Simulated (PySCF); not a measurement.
NMR shielding calculation, with input and output: SiH$_{4}$S

The run: NMR shielding calculation of SiH$_{4}$S (sulfanylsilane), SMILES [SiH3]S. Method and program: GIAO B3LYP/ANO-RCC-VDZP NMR shielding, non-relativistic, IEF-PCM methanol (PySCF 2.14.0).

The geometry comes from this level: GFN2-xTB. It belongs to a series of runs on one base structure; here: solvent methanol; B3LYP/ANO-RCC-VDZP. Figures and captions count atoms from 1; the log counts them from 0 in places.

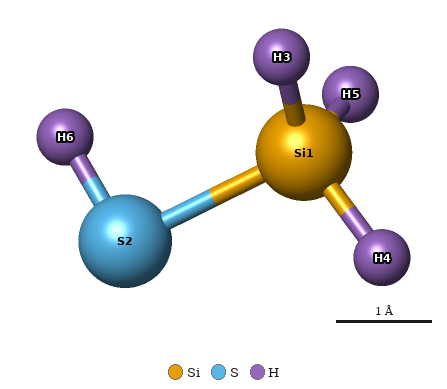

**Figure 1.** The structure as given in the input (ball-and-stick view, seen at a tilt; atoms are numbered from 1 in the order of the input). Bond lengths as drawn: H–S 1.32 Å, H–Si 1.45 to 1.46 Å and S–Si 2.15 Å.

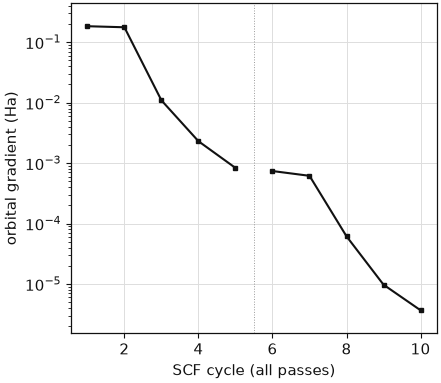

**Figure 2.** Convergence of the self-consistent field: orbital gradient against the SCF cycle. The dotted line marks the change from a coarse to the final integration grid. The first 5 cycles use a coarse grid, the final grid takes over at cycle 6, and the field converges after 10 cycles in all.

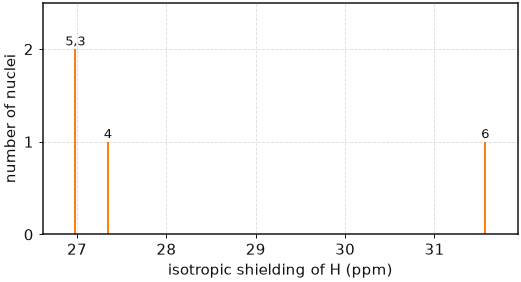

**Figure 3.** Isotropic shieldings of the hydrogen nuclei in this fixed geometry, labelled by atom number; shielding grows to the right, so chemical shift grows to the left. The least shielded is H5 (27.0 ppm), the most shielded H6 (31.6 ppm).

These pictures come from the run below.

**The input**
```
{"job": {"kind": "nmr", "xc": "B3LYP", "basis": "ANO-RCC-VDZP", "solvent": "methanol", "pop": true}, "charge": 0, "multiplicity": 1}
Si    -0.580072    -0.009458     0.012217
S      1.394499     0.804538    -0.205816
H     -0.684584    -0.561213     1.356896
H     -1.439660     1.139147    -0.205040
H     -0.742902    -1.049687    -0.995263
H      2.055842    -0.321337     0.015431
```

The first line tells a small driver script what to run in PySCF; the rest is the geometry in Å.

Launched with:
```bash
OMP_NUM_THREADS=1 python <driver script> task.json out
```

**What the program printed**
```
coarse grid: 5728 points
cycle   1  E = -689.7570581132  dE = -4.935e-02  |g| = 1.837e-01  |ddm| = 2.879e+00
cycle   2  E = -689.7582233376  dE = -1.165e-03  |g| = 1.765e-01  |ddm| = 4.277e-01
cycle   3  E = -689.7688025701  dE = -1.058e-02  |g| = 1.092e-02  |ddm| = 2.207e-01
cycle   4  E = -689.7688507412  dE = -4.817e-05  |g| = 2.304e-03  |ddm| = 1.934e-02
cycle   5  E = -689.7688527414  dE = -2.000e-06  |g| = 8.333e-04  |ddm| = 3.937e-03
final grid: 45160 points
cycle   6  E = -689.7677680640  dE = -9.597e-07  |g| = 7.398e-04  |ddm| = 4.545e-03
cycle   7  E = -689.7677681365  dE = -7.248e-08  |g| = 6.171e-04  |ddm| = 1.730e-03
cycle   8  E = -689.7677682715  dE = -1.350e-07  |g| = 6.162e-05  |ddm| = 7.618e-04
cycle   9  E = -689.7677682728  dE = -1.328e-09  |g| = 9.764e-06  |ddm| = 8.465e-05
cycle  10  E = -689.7677682728  dE = -2.899e-11  |g| = 3.687e-06  |ddm| = 1.601e-05
converged SCF energy = -689.7677682728

GIAO shielding tensors (ppm)
atom      isotropic    diamagn.    paramagn.     s11        s22        s33       span
  0 Si     473.806     886.178    -412.372    433.174    468.974    519.270     86.096
  1 S      830.891    1067.118    -236.227    751.609    762.347    978.718    227.109
  2 H       26.981      29.986      -3.005     23.053     25.238     32.652      9.599
  3 H       27.344      29.649      -2.305     24.339     25.293     32.401      8.061
  4 H       26.980      29.977      -2.997     23.048     25.237     32.655      9.607
  5 H       31.568      31.257       0.311     23.817     27.326     43.560     19.743
```

**Key numbers**

| quantity | value |
| --- | --- |
| outcome | converged |
| total energy | −689.767768 hartree |
| HOMO | −7.09 eV |
| LUMO | −0.11 eV |
| dipole moment | 1.73 D |
| isotropic shielding, Si | 473.8 ppm |
| isotropic shielding, S | 830.9 ppm |
| isotropic shielding, H | 27.0 to 31.6 ppm |
| hardware | 1 CPU thread, shared host |
| wall time | 4 s |
| peak memory | 0.31 GiB |

**Notes**

Settings chosen away from the usual ones: solvent methanol; B3LYP/ANO-RCC-VDZP.

Hardware: one thread of Intel Xeon Platinum 8488C. The machine was shared with other jobs.
